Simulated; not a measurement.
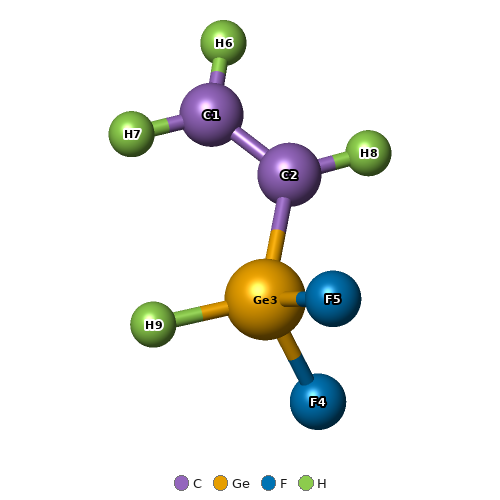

The system is C2H4F2Ge, SMILES C=[CH][GeH]([F])[F]; the picture shows the reference structure. First axis: dihedral H6–C1–C2–Ge3. Second axis: dihedral C1–C2–Ge3–F4. Nothing is relaxed (all other coordinates rigid). The scan uses a 10 × 10 grid. Points are written as (first, second). All energies are given in kcal/mol relative to the relaxed molecule at the same level. The dihedral twists a double bond; near 90° a spin-restricted reference is unreliable. Level of theory: RKS CAM-B3LYP-D4/def2-SVP.

Its coordinates:

```yaml
atoms:
  - { symbol: C, position_ang: [-1.2172, 1.0147, -0.1450] }
  - { symbol: C, position_ang: [-0.2006, 0.3345, -0.6744] }
  - { symbol: Ge, position_ang: [0.8798, -0.8081, 0.4144] }
  - { symbol: F, position_ang: [0.8758, -2.4118, -0.2290] }
  - { symbol: F, position_ang: [2.5388, -0.3400, 0.2949] }
  - { symbol: H, position_ang: [-1.8488, 1.6743, -0.7483] }
  - { symbol: H, position_ang: [-1.4714, 0.9481, 0.9186] }
  - { symbol: H, position_ang: [0.0278, 0.4228, -1.7413] }
  - { symbol: H, position_ang: [0.5044, -0.8807, 1.8928] }
```

Range: dihedral H6–C1–C2–Ge3 from −180 to 144°; dihedral C1–C2–Ge3–F4 from −180 to 144°.

What will the energy surface look like?

The lowest grid point is at (0°, 0°), −0.02 kcal/mol from the relaxed molecule at the same level. The same energy is found at (−180°, 0°); (0°, −108°). Some other grid points that lie below all their computed neighbours, which need not make them true minima: (−180°, −108°) (0 kcal/mol higher). The highest grid point, (−72°, −144°), lies 62 kcal/mol above the lowest.

```
dihedral C1–C2–Ge3–F4 ↓, dihedral H6–C1–C2–Ge3 →  −180  −144  −108  −72  −36  0  36  72  108  144
                                             144     0    16    61   59   15  0  16  61   59   15
                                             108     0    15    59   61   16  0  15  59   61   16
                                              72     1    16    60   61   16  1  16  60   61   16
                                              36     1    17    62   60   15  1  17  62   60   15
                                               0     0    16    61   60   15  0  16  61   60   15
                                             −36     1    16    60   60   16  1  16  60   60   16
                                             −72     1    16    60   60   16  1  16  60   60   16
                                            −108     0    15    60   61   16  0  15  60   61   16
                                            −144     1    15    59   62   17  1  15  59   62   17
                                            −180     1    16    61   60   16  1  16  61   60   16
```

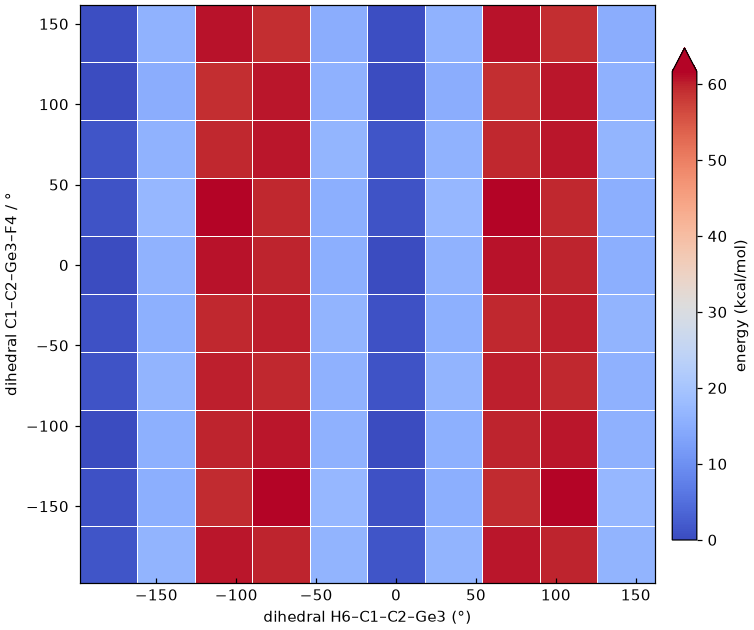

The picture shows one coloured cell a grid point, one colour for all values above the top of the scale.

Each point was launched as `dft run input.yaml --threads 1 --pin off --max-ram 2560MiB --backend cpu --events-out ev --progress --plain --runs-dir out`. The whole map (100 points run) took 12 min on 1 thread of Arm Neoverse V1 (shared host).
